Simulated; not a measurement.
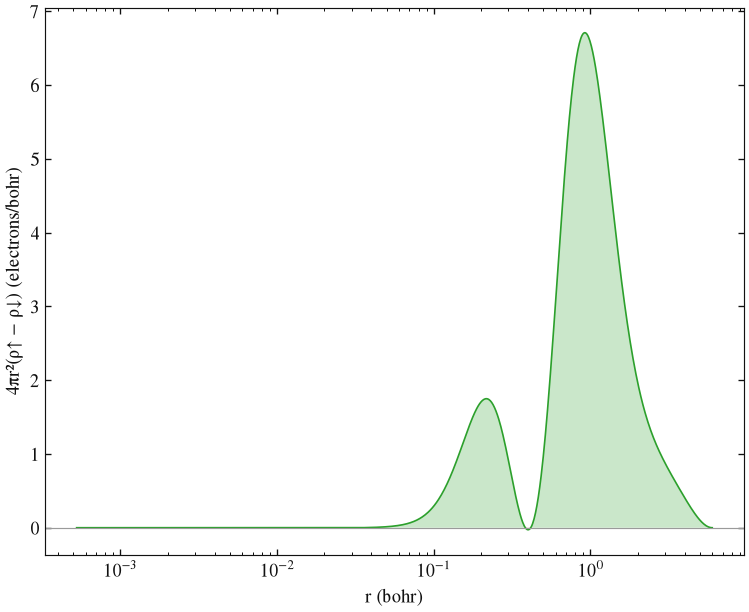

System: the curium ion Cm⁻, configuration [Rn] 5f7 6d2 7s2 (high spin). It sits in a hard spherical wall of radius 6 bohr. Computed with the in-house radial solver: scalar-relativistic Kohn-Sham, PBEsol, spin-polarised, spherical densities, finite nucleus.

```
Z 96
configuration [Rn] 5f7 6d2 7s2 7p0 6f0 7d0
relativity scalar-relativistic
functional pbe_sol,pbe_sol
spin polarised
nucleus finite rms 5.8153 fm
wall 6 bohr
c 137.035999084
```

Launched within a batch that task.json describes:
```bash
python run_ks.py task.json out
```

The plot shows the radial spin density.

> What does the plot show?

The curve integrates to 9 unpaired electrons, held by 5f (+7) and 6d (+2). Its largest value, 6.71 electrons/bohr, lies near r = 0.92 bohr. Regions of the opposite sign are negligible.

Time and hardware: the run behind this took 0.65 s of wall time on one thread of Intel Xeon Platinum 8259CL. The host was shared with other jobs, which can slow a run.
